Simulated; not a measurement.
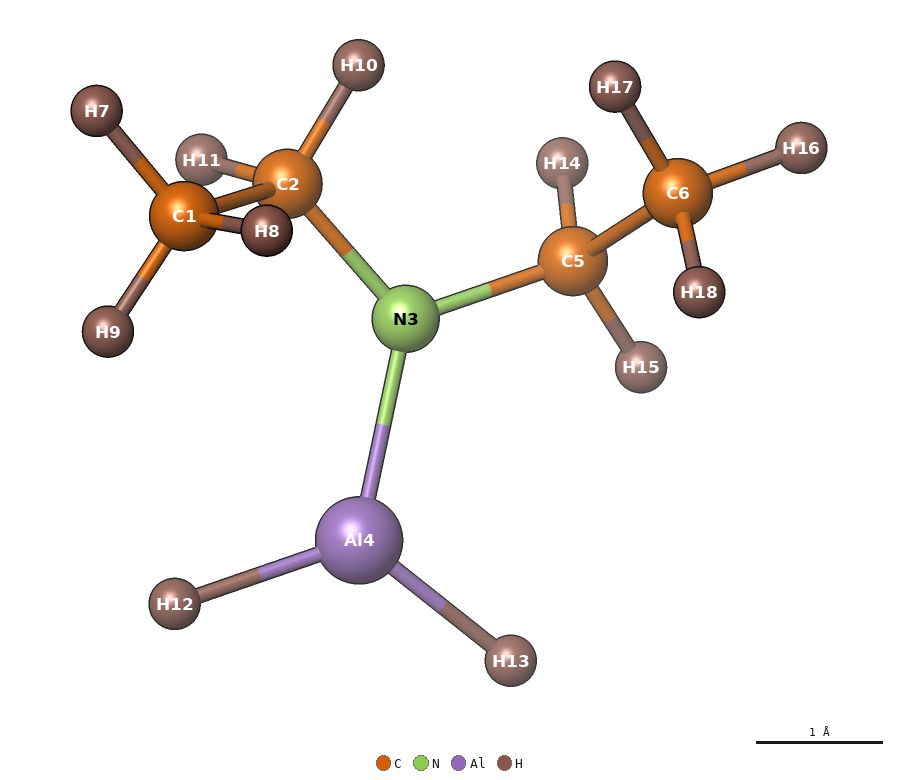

Orthographic view. Depth is shown by fading: the farther an atom, the more it takes the colour of the background. The geometry was computed by an optimisation with PBE-D4/def2-SVP. No frequency run is at hand to confirm it as a minimum.

List the bonded neighbours of every atom.

C1: C2, H7, H8, H9
C2: C1, N3, H10, H11
N3: C2, Al4, C5
Al4: N3, H12, H13
C5: N3, C6, H14, H15
C6: C5, H16, H17, H18
(terminal hydrogens appear only as neighbours)

Timing: the calculation behind this (18 atoms in its input) needed 25 s of wall time on 4 threads of Arm Neoverse V2. The host was shared, so the time is rough. The program was a development build.
